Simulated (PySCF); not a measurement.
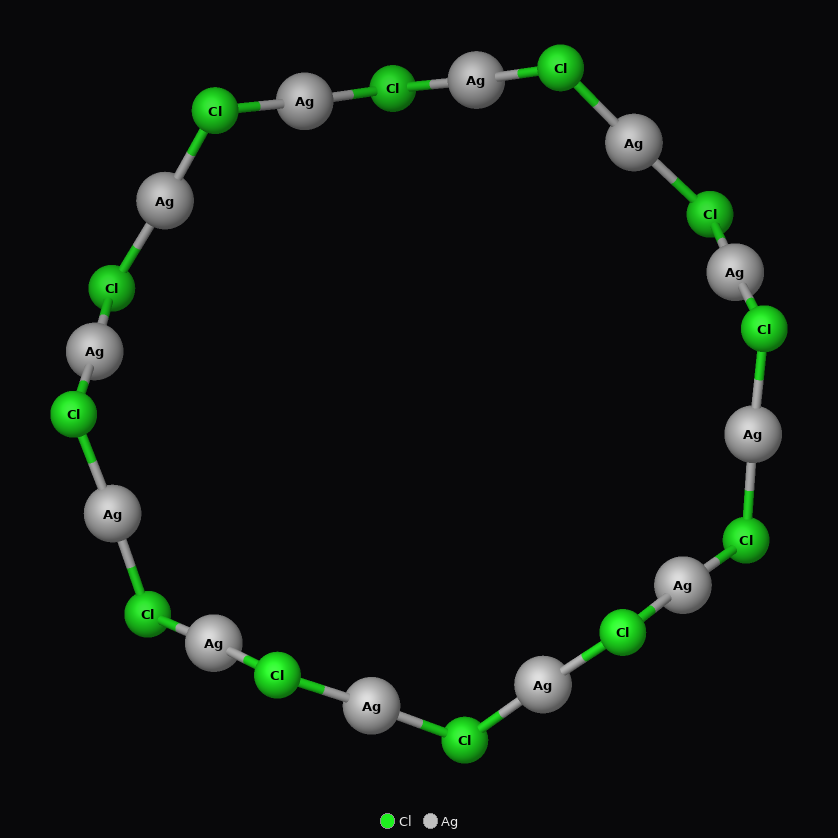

The species is neutral and a spin singlet. Computed geometry: GFN2-xTB optimisation. No frequency run is at hand to confirm it as a minimum. Level of theory: CAM-B3LYP/def2-SVP, gas phase, core potentials on Ag (PySCF 2.14.0). Excitations: vertical, Tamm–Dancoff approximation.

Give the mean static polarisability at this level.

382.8 bohr³.

Give the HOMO energy (Kohn–Sham orbital) at this level.

−9.36 eV.

What is the lowest vertical singlet excitation?

5.55 eV.

Estimate the LUMO energy (Kohn–Sham orbital).

−0.84 eV.

The geometry is semi-empirical. Around Ag such bond lengths and angles can be off by a tenth of an ångström or more and by several degrees, and values that hang on the shape move with them.

Time and hardware: the PySCF run behind this (24 atoms in its input) took 10 min of wall time on 8 threads of Arm Neoverse N1, with a peak memory of 4.7 GiB. The host was shared with other jobs, which can slow a run.
